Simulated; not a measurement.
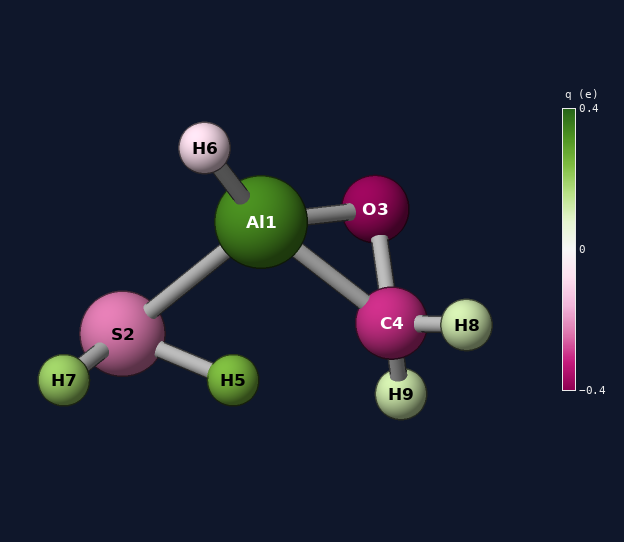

Atoms are coloured by their Mulliken charges. The computed structure is the end point of a PBE0-D4/def2-TZVP saddle-point search. Level of theory: RKS PBE0-D4/def2-TZVP.

Question: Which atom carries the highest charge (most positive or least negative)?

Answer: Al1 (0.33 e).

Question: And the lowest?

Answer: O3 (−0.38 e).

List the Mulliken charges.

```tsv
atom	value (e)
Al1	0.33
S2	−0.23
O3	−0.38
C4	−0.30
H5	0.24
H6	−0.08
H7	0.20
H8	0.11
H9	0.12
```

Mulliken values depend strongly on the basis set and can even reverse the polarity of a bond.

Timing: the PBE0-D4/def2-TZVP vibrational analysis behind this (9 atoms in its input) needed 72 s of wall time on 4 threads of Arm Neoverse V2. The host was shared, and the program was a development build.
